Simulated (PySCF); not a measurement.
## Run report: Ag8Cl8, excited-state calculation

System: Ag8Cl8.
Method: TDA CAM-B3LYP/def2-SVP, vertical, gas phase, core orbitals frozen in the response, virtual orbitals cut by energy (PySCF 2.14.0).

The geometry comes from this level: GFN2-xTB.

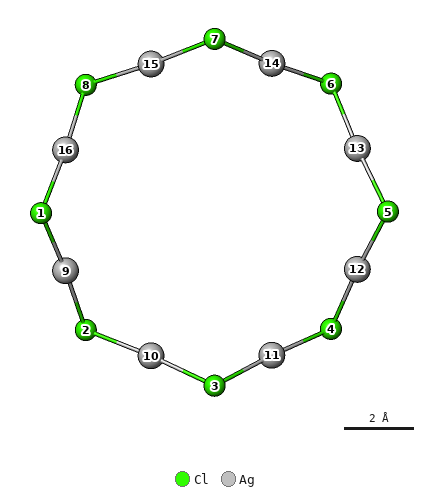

*The structure (ball-and-stick view, seen on its broad side; atoms are numbered from 1 in the order of the input). Sticks mark near contacts.*

**The input**
```
{"job": {"kind": "uv", "basis": "def2-SVP", "grid": 1, "kgrid": 0, "vcut": 1.5, "nstates": 6, "ntriplets": 2, "tda": true, "delta": [], "pop": true, "xc": "CAM-B3LYP"}, "charge": 0, "multiplicity": 1}
Cl     5.088841     0.000608     1.217508
Cl     3.594111     3.594619    -1.220251
Cl    -0.000561     5.083095     1.216593
Cl    -3.596980     3.595561    -1.217864
Cl    -5.086198     0.001281     1.217138
Cl    -3.598795    -3.594983    -1.217054
Cl    -0.000896    -5.084366     1.215170
Cl     3.597510    -3.593527    -1.216498
Ag     4.280822     1.772471    -0.001605
Ag     1.771725     4.277657    -0.001033
Ag    -1.772825     4.278604    -0.000693
Ag    -4.280528     1.773022     0.000156
Ag    -4.281157    -1.772511     0.001263
Ag    -1.773399    -4.278666    -0.001788
Ag     1.772785    -4.276734     0.000026
Ag     4.280985    -1.770765     0.002087
```

The first line tells a small driver script what to run in PySCF; the rest is the geometry in Å.

Run on 4 CPU threads, shared host.

Launched with:
```bash
OMP_NUM_THREADS=4 python <driver script> task.json out
```

**Log**
```
start: PBE on a coarse grid of 112780 points
cycle   1  E = -4843.6983418278  dE = -9.112e+01  |g| = 6.228e+00  |ddm| = 1.452e+01
cycle   2  E = -4670.6436225511  dE =  1.731e+02  |g| = 1.891e+01  |ddm| = 2.461e+02
cycle   3  E = -4854.5296402118  dE = -1.839e+02  |g| = 1.684e+00  |ddm| = 2.474e+02
cycle   4  E = -4854.1420598121  dE =  3.876e-01  |g| = 2.105e+00  |ddm| = 5.174e+00
cycle   5  E = -4855.3174664433  dE = -1.175e+00  |g| = 2.209e-01  |ddm| = 3.065e+00
cycle   6  E = -4855.3299034413  dE = -1.244e-02  |g| = 7.225e-02  |ddm| = 3.212e-01
cycle   7  E = -4855.3310536051  dE = -1.150e-03  |g| = 2.220e-02  |ddm| = 1.129e-01
cycle   8  E = -4855.3311602161  dE = -1.066e-04  |g| = 7.874e-03  |ddm| = 3.484e-02
final grid: 112780 points
cycle   9  E = -4856.5934756397  dE = -2.045e-02  |g| = 1.156e-01  |ddm| = 5.784e-01
cycle  10  E = -4856.5945564461  dE = -1.081e-03  |g| = 9.483e-02  |ddm| = 2.739e-01
cycle  11  E = -4856.5964820794  dE = -1.926e-03  |g| = 1.369e-02  |ddm| = 1.100e-01
cycle  12  E = -4856.5965345891  dE = -5.251e-05  |g| = 4.981e-03  |ddm| = 2.337e-02
cycle  13  E = -4856.5965394785  dE = -4.889e-06  |g| = 6.525e-04  |ddm| = 9.915e-03
cycle  14  E = -4856.5965382794  dE =  1.199e-06  |g| = 2.015e-04  |ddm| = 1.250e-03
cycle  15  E = -4856.5965339111  dE =  4.368e-06  |g| = 5.161e-05  |ddm| = 6.402e-04
converged SCF energy = -4856.5965339111

Static polarisability (au): isotropic 250.142, principal 193.610 278.347 278.468

Singlet excitations
state   eV       nm        f      main configurations
  1   5.5667    222.7   0.00000   H->L 0.42, H-3->L+2 0.10, H-2->L+1 0.09
  2   5.5669    222.7   0.00000   H-1->L 0.42, H-4->L+1 0.11, H-2->L+2 0.09
  3   5.6295    220.2   0.00000   H-2->L 0.36
  4   5.6296    220.2   0.00000   H-3->L 0.36
  5   5.6687    218.7   0.00000   H-4->L 0.38, H->L+2 0.18, H-1->L+1 0.17
  6   5.7256    216.5   0.00000   H-8->L 0.34, H-1->L+2 0.15, H->L+1 0.15

Triplet excitations (Tamm-Dancoff, eV): 5.0986 5.0991
```

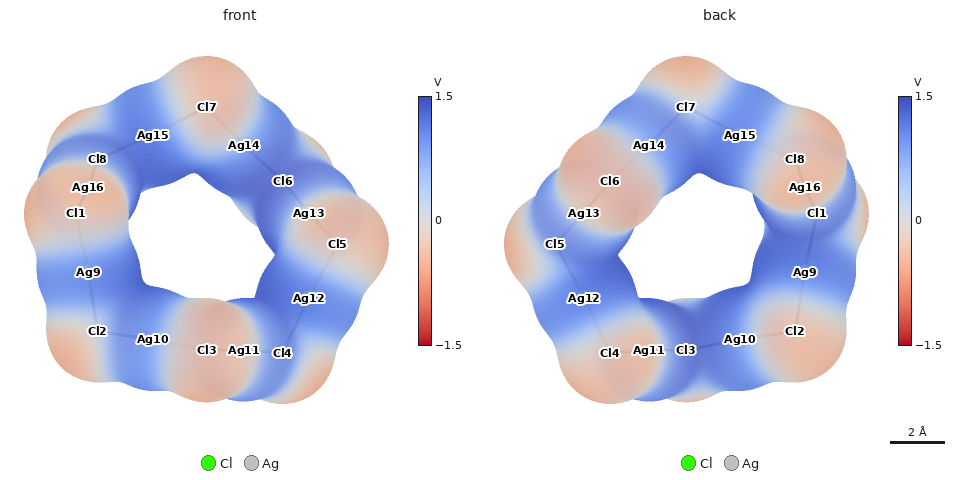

*The electrostatic potential painted on the density surface at 0.002 e/bohr³, seen at a tilt and from behind; the colour scale runs from red (negative) to blue (positive).*

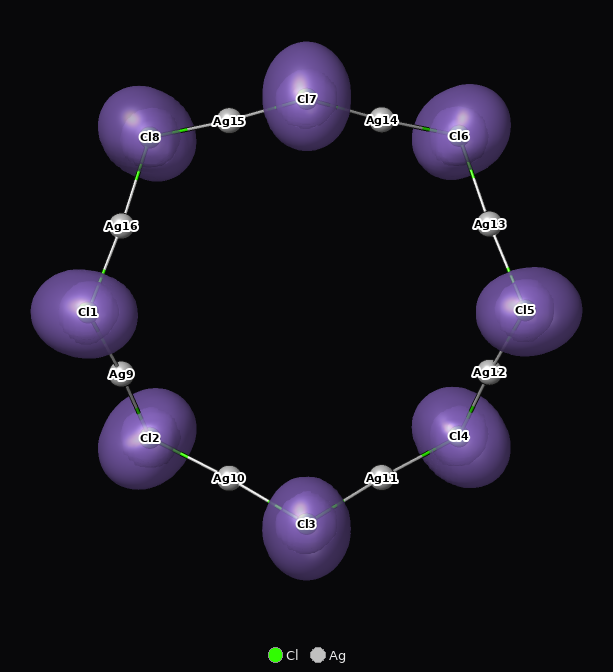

*Isosurface of the electron localisation function at 0.75 (purple), seen at a tilt. Only the valence region is drawn (cores and ρ < 0.01 e/Å³ removed).*

Values along some short contacts: Ag–Cl (2.30 Å): the ELF peaks at about 0.85 in the valence shell of Cl, 0.8 Å from its nucleus, and is about 0.20 at the midpoint.

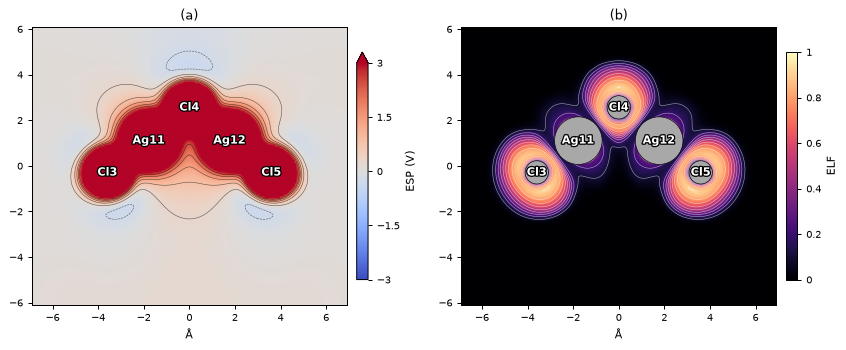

*(a) molecular electrostatic potential; (b) electron localisation function on the plane of atoms Ag11, Cl4 and Ag12. Grey discs, where drawn, cover atomic cores.*

Ag–Cl (2.30 Å): the ELF peaks at about 0.85 in the valence shell of Cl, 0.8 Å from its nucleus, and is about 0.20 at the midpoint.

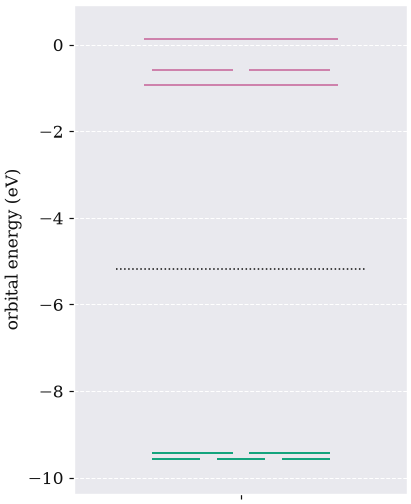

*Orbital energies near the frontier; the dotted line parts filled from empty levels, and levels within 0.02 eV of each other stand side by side.*

Highest filled −9.42 eV, lowest empty −0.93 eV, 8.49 eV apart.

**Results in brief**

```csv
quantity,value
outcome,converged
total energy,−4856.596534 hartree
HOMO,−9.42 eV
LUMO,−0.93 eV
dipole moment,0.01 D
mean polarisability,250.14 a.u.
lowest singlet excitation,5.57 eV
wall time,2.5 min (CPU time 8.2 min)
peak memory,2.2 GiB
```

Spin–orbit coupling is left out, which matters for the heavy atoms.

Hardware used: 4 threads of Arm Neoverse N1. The machine was shared with other jobs.
